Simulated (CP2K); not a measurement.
# Boron trifluoride: bond lengths and angles

Boron trifluoride (BF₃), its geometry optimised with PBE in CP2K.

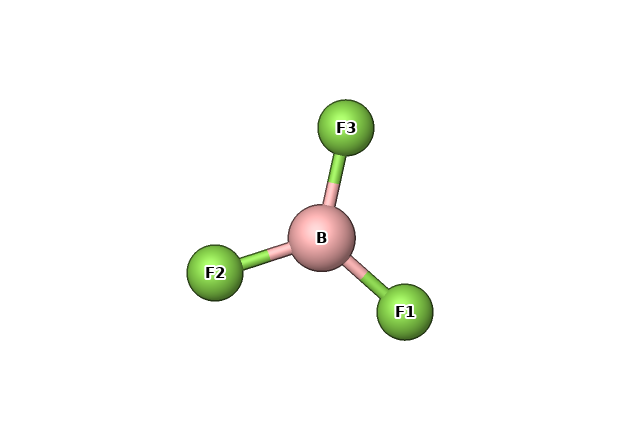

All atoms lie in one plane, to within 0.01 Å. All three bonds measure 1.329 Å.

| bond | length (Å) |
| --- | --- |
| F1–B | 1.329 |
| B–F2 | 1.331 |
| B–F3 | 1.328 |

| angle | degrees |
| --- | --- |
| F1–B–F2 | 120.9 |
| F1–B–F3 | 119.2 |
| F2–B–F3 | 119.9 |

The run (CP2K, relaxation, PBE, BF3, 4 atoms, basis TZV2P-MOLOPT) took 64 s on 2 threads of Arm Neoverse V1, shared host.
